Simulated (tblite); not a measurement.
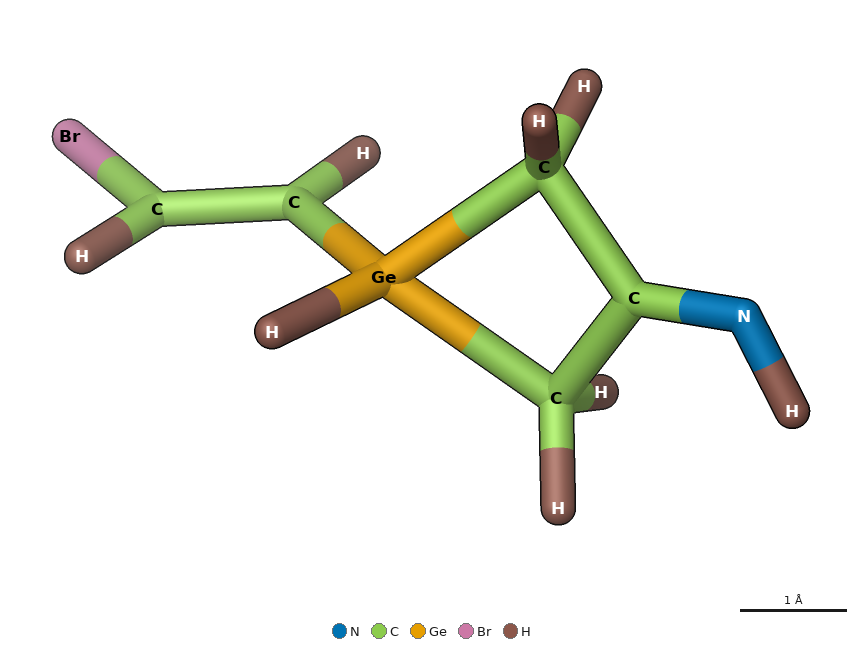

Rendered structure (stick style).

The computed structure is the end point of a GFN2-xTB optimisation. A GFN2-xTB frequency run at this geometry shows a minimum.

> What is the molecular formula?

C5H8BrGeN, 16 atoms: 5 carbon, 8 hydrogen, 1 bromine, 1 germanium and 1 nitrogen.

> Write the SMILES.

N=C1[CH2][GeH](/[CH]=C/Br)[CH2]1

Run time: the GFN2-xTB harmonic vibrations run behind this (16 atoms in its input) needed 0.57 s on one thread of Arm Neoverse V2, with a peak memory of 0.18 GiB. The host was shared with other jobs.
